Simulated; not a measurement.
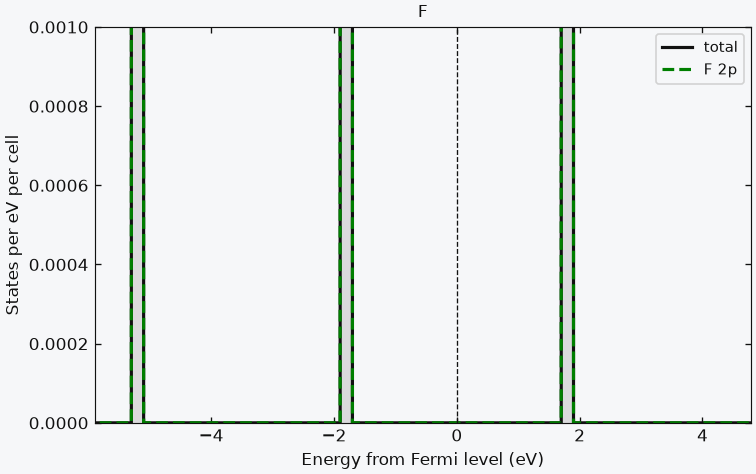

Density of states. Energies are counted from the Fermi level. The partial curves are projected on Löwdin-orthogonalised atomic shells.

Calculation on F (molecule), 2 atoms in the cell, molecule type; a = 12.00 Å, b = 12.20 Å, c = 12.40 Å, α = 90.00°, β = 90.00°, γ = 90.00°.

Method: DFT PBE, spin-orbit coupling, plane waves, PAW, one k point, Γ, 600 eV cutoff, Gaussian smearing of 0.01 eV.

Q: Is there a gap at the Fermi level, and how wide?

A: There is a gap; over the k points computed it is 3.59 eV.

Q: What is the character of the states on either side of the gap?

A: By projected weight, the top eV of the valence band is F 2p almost alone; the bottom eV of the conduction band is F 2p almost alone.

Cost: a run of the calculation behind this (2 atoms in its input, 2 SCF iterations) took 13 s (wall time) on 4 threads (processor not recorded). The program was a development build.
